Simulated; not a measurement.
# Sr on the Ni(100) surface

Sr atoms on one face of a Ni(100) slab of four planes, one for every four atoms of the outermost plane. The atoms were relaxed with PBE. Deeper planes are drawn paler.

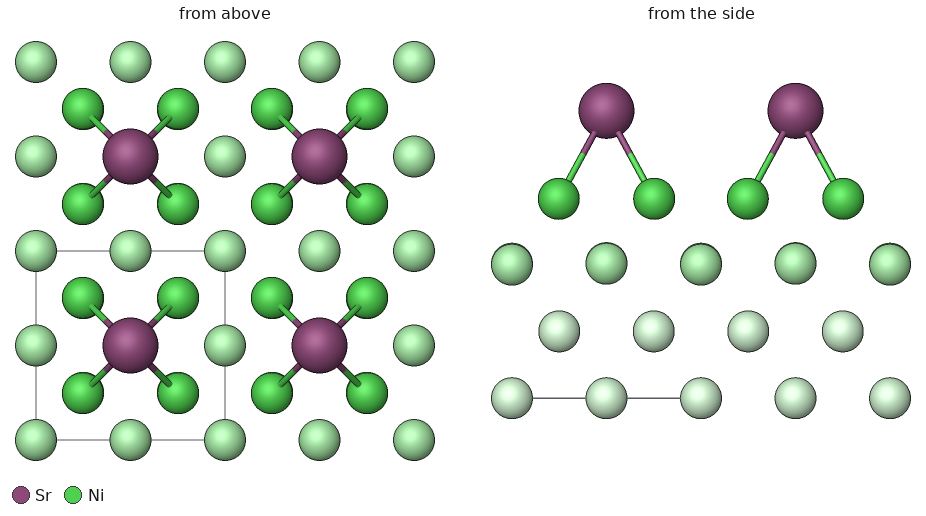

Each Sr sits in a hollow between four atoms, 2.32 Å above the outermost plane of Ni, with Sr–Ni distances of 2.92 Å. Whether another site would be lower in energy isn't told by this run.

Cost of the run (relaxation of atoms and DOS, PBE, spin-polarised, SrNi16, 17 atoms, k-mesh 6×6×1, cutoff 420 eV): 5.7 min of wall time on 8 threads of Intel Xeon Platinum 8375C at 2.90GHz (Ice Lake), shared host.
